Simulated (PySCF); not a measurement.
# What a change does: NMR shielding calculation on C5H11AlN2

System: C5H11AlN2 (AlMe2(nacnacH)).
Method of run A: GIAO B3LYP/pcSseg-1 Al:pcSseg-2 NMR shielding, non-relativistic, gas phase (PySCF 2.14.0).

The geometry comes from this level: PBE0-D3(BJ)/def2-SVP. Text and figures count atoms from 1; the logs count them from 0 in places.

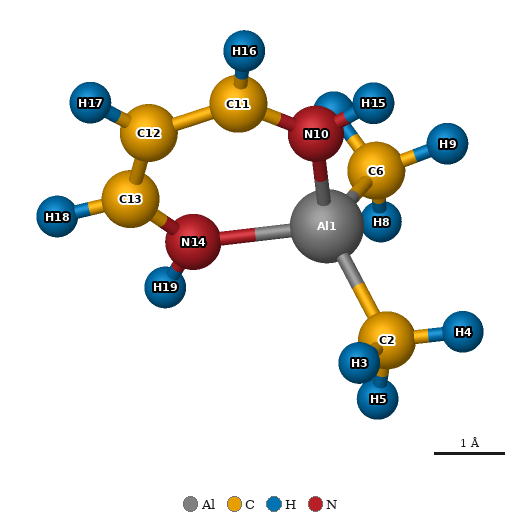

**Figure 1.** The structure (ball-and-stick view, seen at a tilt; atoms are numbered from 1 in the order of the input). Sticks mark near contacts. Bond lengths as drawn: Al–C 1.97 Å, Al–N 1.94 Å, C–C 1.40 Å, C–H 1.09 to 1.10 Å, C–N 1.32 Å and H–N 1.02 Å.

## Input, run A
```
{"job": {"kind": "nmr", "xc": "B3LYP", "basis": {"default": "pcSseg-1", "Al": "pcSseg-2"}, "pop": false}, "charge": 0, "multiplicity": 1}
Al     0.638776    -0.010110     0.456462
C      0.488690    -0.051274     2.423052
H     -0.554684     0.041243     2.770397
H      1.063967     0.760980     2.901761
H      0.884953    -0.993452     2.842166
C      2.452675    -0.006377    -0.318691
H      2.443730    -0.102987    -1.417851
H      3.077466    -0.827176     0.075569
H      2.994262     0.927587    -0.083524
N     -0.444587     1.405090    -0.308751
C     -1.518351     1.257539    -1.059356
C     -2.075376     0.038477    -1.455179
C     -1.538646    -1.200492    -1.092647
N     -0.467149    -1.386570    -0.348479
H     -0.208375     2.378927    -0.141604
H     -2.023956     2.168727    -1.409380
H     -2.968509     0.054462    -2.078236
H     -2.060404    -2.093031    -1.466010
H     -0.247241    -2.368134    -0.205109
```

The first line tells a small driver script what to run in PySCF; the rest is the geometry in Å.

Launched with:
```bash
OMP_NUM_THREADS=1 python <driver script> task.json out
```

Hardware: 1 CPU thread, shared host.

## Output (run A)
```
coarse grid: 16000 points
cycle   1  E = -548.9944698584  dE =  7.447e-01  |g| = 7.538e-01  |ddm| = 3.879e+00
cycle   2  E = -548.8796786003  dE =  1.148e-01  |g| = 1.015e+00  |ddm| = 1.499e+00
cycle   3  E = -549.1303564356  dE = -2.507e-01  |g| = 1.601e-01  |ddm| = 9.341e-01
cycle   4  E = -549.1360570154  dE = -5.701e-03  |g| = 4.405e-02  |ddm| = 1.544e-01
cycle   5  E = -549.1364894819  dE = -4.325e-04  |g| = 9.639e-03  |ddm| = 3.497e-02
cycle   6  E = -549.1365095406  dE = -2.006e-05  |g| = 2.641e-03  |ddm| = 8.828e-03
cycle   7  E = -549.1365111174  dE = -1.577e-06  |g| = 3.237e-04  |ddm| = 2.366e-03
final grid: 149008 points
cycle   8  E = -549.1896711099  dE = -3.068e-05  |g| = 7.332e-03  |ddm| = 2.677e-02
cycle   9  E = -549.1896601486  dE =  1.096e-05  |g| = 1.020e-02  |ddm| = 1.376e-02
cycle  10  E = -549.1896833209  dE = -2.317e-05  |g| = 1.705e-03  |ddm| = 8.282e-03
cycle  11  E = -549.1896840165  dE = -6.956e-07  |g| = 2.213e-04  |ddm| = 1.441e-03
cycle  12  E = -549.1896840267  dE = -1.022e-08  |g| = 6.140e-05  |ddm| = 1.913e-04
cycle  13  E = -549.1896840275  dE = -8.133e-10  |g| = 2.148e-05  |ddm| = 5.863e-05
converged SCF energy = -549.1896840275

GIAO shielding tensors (ppm)
atom      isotropic    diamagn.    paramagn.     s11        s22        s33       span
  0 Al     405.522     797.772    -392.251    348.291    365.613    502.661    154.370
  1 C      189.198     250.912     -61.714    187.672    188.008    191.914      4.242
  2 H       32.114      31.486       0.627     28.283     29.836     38.222      9.939
  3 H       32.230      30.393       1.837     28.573     29.485     38.631     10.058
  4 H       32.295      30.566       1.729     28.753     29.539     38.593      9.840
  5 C      189.315     250.878     -61.563    187.770    188.238    191.935      4.165
  6 H       32.123      31.481       0.642     28.300     29.817     38.253      9.953
  7 H       32.217      30.388       1.829     28.547     29.481     38.625     10.078
  8 H       32.287      30.563       1.723     28.750     29.532     38.577      9.827
  9 N       75.960     327.906    -251.946    -74.272     91.136    211.017    285.289
 10 C       12.110     248.688    -236.578    -93.096     -3.324    132.750    225.845
 11 C       83.018     255.198    -172.180    -15.108    117.051    147.111    162.219
 12 C       12.139     248.669    -236.531    -92.906     -3.488    132.810    225.716
 13 N       75.295     327.956    -252.661    -75.409     90.295    210.999    286.408
 14 H       25.790      32.425      -6.634     22.825     26.718     27.829      5.004
 15 H       24.157      27.794      -3.637     21.330     23.868     27.274      5.944
 16 H       26.870      29.378      -2.508     24.975     27.586     28.050      3.075
 17 H       24.157      27.798      -3.641     21.328     23.870     27.272      5.945
 18 H       25.765      32.425      -6.659     22.834     26.670     27.792      4.958
```

The input of run B differs as follows (lines with − go, lines with + come):
```diff
-"xc": "B3LYP"
+"xc": "PBE0"
-"pop": false
```

Predict how the results change.

The total energies belong to different methods, so their difference says nothing on which is more stable or more accurate. The HOMO goes from −5.88 to −6.07 eV. The LUMO goes from −1.54 to −1.35 eV. The dipole moment goes from 3.15 to 3.11 D. Of all shieldings, the largest change is that of Al1, by +7.7 ppm. The functional changes from B3LYP to PBE0. The number of SCF iterations is the same.

## Output (run B)
```
coarse grid: 16000 points
cycle   1  E = -548.5195275150  dE =  7.687e-01  |g| = 6.637e-01  |ddm| = 3.849e+00
cycle   2  E = -548.4641122763  dE =  5.542e-02  |g| = 8.241e-01  |ddm| = 1.252e+00
cycle   3  E = -548.6283706391  dE = -1.643e-01  |g| = 1.247e-01  |ddm| = 7.329e-01
cycle   4  E = -548.6316900281  dE = -3.319e-03  |g| = 3.962e-02  |ddm| = 1.214e-01
cycle   5  E = -548.6320437744  dE = -3.537e-04  |g| = 7.544e-03  |ddm| = 3.259e-02
cycle   6  E = -548.6320555604  dE = -1.179e-05  |g| = 2.155e-03  |ddm| = 6.883e-03
cycle   7  E = -548.6320566112  dE = -1.051e-06  |g| = 2.327e-04  |ddm| = 1.883e-03
final grid: 149008 points
cycle   8  E = -548.6712800541  dE = -3.404e-05  |g| = 9.141e-03  |ddm| = 2.986e-02
cycle   9  E = -548.6712708174  dE =  9.237e-06  |g| = 1.132e-02  |ddm| = 1.617e-02
cycle  10  E = -548.6712998829  dE = -2.907e-05  |g| = 1.740e-03  |ddm| = 9.086e-03
cycle  11  E = -548.6713005965  dE = -7.136e-07  |g| = 3.231e-04  |ddm| = 1.547e-03
cycle  12  E = -548.6713006182  dE = -2.171e-08  |g| = 5.967e-05  |ddm| = 2.392e-04
cycle  13  E = -548.6713006188  dE = -6.352e-10  |g| = 2.556e-05  |ddm| = 5.895e-05
converged SCF energy = -548.6713006188

GIAO shielding tensors (ppm)
atom      isotropic    diamagn.    paramagn.     s11        s22        s33       span
  0 Al     413.267     797.771    -384.504    356.383    373.853    509.567    153.184
  1 C      193.907     252.073     -58.165    192.215    192.703    196.804      4.589
  2 H       31.967      31.303       0.664     27.927     29.595     38.378     10.451
  3 H       32.089      30.268       1.821     28.228     29.220     38.819     10.590
  4 H       32.154      30.433       1.720     28.400     29.274     38.787     10.387
  5 C      194.021     252.044     -58.022    192.389    192.869    196.805      4.416
  6 H       31.976      31.299       0.677     27.943     29.576     38.409     10.466
  7 H       32.077      30.266       1.811     28.202     29.216     38.812     10.610
  8 H       32.145      30.431       1.713     28.395     29.268     38.772     10.377
  9 N       81.890     328.125    -246.235    -67.362     94.562    218.468    285.830
 10 C       17.551     248.549    -230.999    -86.137     -0.030    138.819    224.956
 11 C       89.099     255.816    -166.717     -7.498    121.515    153.280    160.778
 12 C       17.571     248.530    -230.959    -85.955     -0.203    138.872    224.827
 13 N       81.219     328.171    -246.952    -68.501     93.712    218.448    286.948
 14 H       25.601      32.387      -6.786     22.480     26.696     27.626      5.146
 15 H       23.954      27.666      -3.712     21.098     23.746     27.018      5.920
 16 H       26.646      29.407      -2.761     24.683     27.592     27.664      2.981
 17 H       23.953      27.668      -3.715     21.096     23.746     27.017      5.922
 18 H       25.575      32.386      -6.810     22.489     26.657     27.580      5.090
```

## The two runs side by side

| quantity | run A | run B |
| --- | --- | --- |
| outcome | converged | converged |
| total energy (hartree) | −549.189684 | −548.671301 |
| HOMO (eV) | −5.88 | −6.07 |
| LUMO (eV) | −1.54 | −1.35 |
| dipole moment (D) | 3.15 | 3.11 |
| shielding of Al1 (ppm) | 405.5 | 413.3 |
| shielding of C2 (ppm) | 189.2 | 193.9 |
| shielding of N10 (ppm) | 76.0 | 81.9 |
| shielding of C11 (ppm) | 12.1 | 17.6 |
| shielding of C12 (ppm) | 83.0 | 89.1 |
| shielding of C13 (ppm) | 12.1 | 17.6 |
| shielding of N14 (ppm) | 75.3 | 81.2 |
| SCF iterations | 13 | 13 |
| basis functions | 217 | 217 |
| wall time (shared host) | 36 s | 57 s |

Hardware used for the timed runs behind this: one thread of AMD EPYC 7R43. The machines were shared with other jobs.
